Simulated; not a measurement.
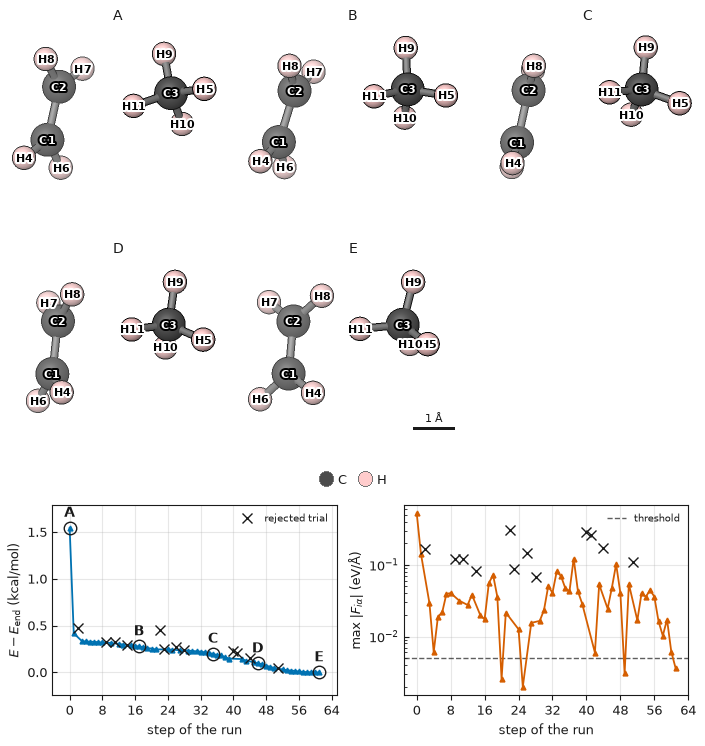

Frames of a relaxation of C$_{3}$H$_{8}$, marked on the history of the run. The picture is a ball-and-stick view, seen from a free direction.

Method: RKS PBE0-D4/def2-TZVP.

Input
```yaml
crystal:
  periodic: [false, false, false]
  atoms:
    - {symbol: C, position_ang: [-1.347263, 0.926902, -0.428277]}
    - {symbol: C, position_ang: [-0.983278, 0.722172, 0.845824]}
    - {symbol: C, position_ang: [1.740313, -1.565644, 0.097674]}
    - {symbol: H, position_ang: [-1.959591, 0.194718, -0.980327]}
    - {symbol: H, position_ang: [2.557400, -2.307310, 0.018591]}
    - {symbol: H, position_ang: [-1.051383, 1.835082, -0.978198]}
    - {symbol: H, position_ang: [-0.371565, 1.453773, 1.399122]}
    - {symbol: H, position_ang: [-1.280211, -0.187845, 1.392362]}
    - {symbol: H, position_ang: [1.629057, -1.244848, 1.150761]}
    - {symbol: H, position_ang: [1.972446, -0.683404, -0.528257]}
    - {symbol: H, position_ang: [0.791122, -2.015994, -0.248910]}
basis:
  gaussian: {orbitals: def2-TZVP}
hamiltonian: {xc: pbe0, dispersion: d4}
relax: {f_tol: 0.005, max_steps: 200}
```

Command:
```bash
dft run in.yaml --threads 2 --pin off --events-out ev --progress --plain --max-ram 4352MiB
```

Describe the path.

Answer. The largest move after the best rigid fit is that of H4, 1.33 Å. Largest moves by element: H 1.33 Å, C 0.25 Å. Some distances before and after: C1–H4 1.103 → 1.085 Å, C1–C2 1.341 → 1.323 Å, C3–H10 1.106 → 1.090 Å. Over 49 accepted moves (61 points after the start) the energy falls by 1.55 kcal/mol. The largest force component goes from 0.52 to 0.0037 eV/Å. The line search rejected the trial steps at points 2, 9, 11, 14, 22, 23, 26, 28 and more of the run, counted from 0. The forces were under the threshold at step 20 (counted from 0), but the run went on from there. From step 0 to 17: H11 moves most (0.40 Å), energy −1.27 kcal/mol. From step 17 to 35: H atoms move most (0.44 Å), energy −0.08 kcal/mol. From step 35 to 46: H4 moves most (0.48 Å), energy −0.10 kcal/mol. From step 46 to 61: H atoms move most (0.45 Å), energy −0.09 kcal/mol.

| step | E − E(0), kcal/mol | largest force component, eV/Å | note |
| --- | --- | --- | --- |
| 0 | 0.00 | 0.5238 |  |
| 1 | -1.13 | 0.1420 |  |
| 2 | -1.08 | 0.1676 | rejected |
| 3 | -1.21 | 0.0292 |  |
| 4 | -1.21 | 0.0061 |  |
| 5 | -1.22 | 0.0190 |  |
| 6 | -1.22 | 0.0217 |  |
| 7 | -1.22 | 0.0394 |  |
| 8 | -1.22 | 0.0404 |  |
| 9 | -1.22 | 0.1205 | rejected |
| 10 | -1.23 | 0.0318 |  |
| 13 | -1.25 | 0.0384 |  |
| 15 | -1.26 | 0.0198 |  |
| 18 | -1.28 | 0.0724 |  |
| 21 | -1.30 | 0.0216 |  |
| 23 | -1.29 | 0.0868 | rejected |
| 26 | -1.28 | 0.1462 | rejected |
| 29 | -1.31 | 0.0165 |  |
| 31 | -1.32 | 0.0505 |  |
| 34 | -1.34 | 0.0698 |  |
| 37 | -1.36 | 0.1227 |  |
| 40 | -1.31 | 0.2882 | rejected |
| 42 | -1.40 | 0.0060 |  |
| 45 | -1.44 | 0.0245 |  |
| 48 | -1.47 | 0.0405 |  |
| 50 | -1.50 | 0.0540 |  |
| 53 | -1.52 | 0.0405 |  |
| 56 | -1.54 | 0.0361 |  |
| 58 | -1.54 | 0.0103 |  |
| 61 | -1.55 | 0.0037 |  |

Limits of the set-up: the start holds two separate molecules, 3.1 Å apart at their closest, whose relative position is a soft coordinate.

Time and hardware: the PBE0-D4/def2-TZVP run behind this (11 atoms in its input) took 98 s of wall time on 2 threads of Arm Neoverse V2. The host was shared with other jobs. The program was a development build.
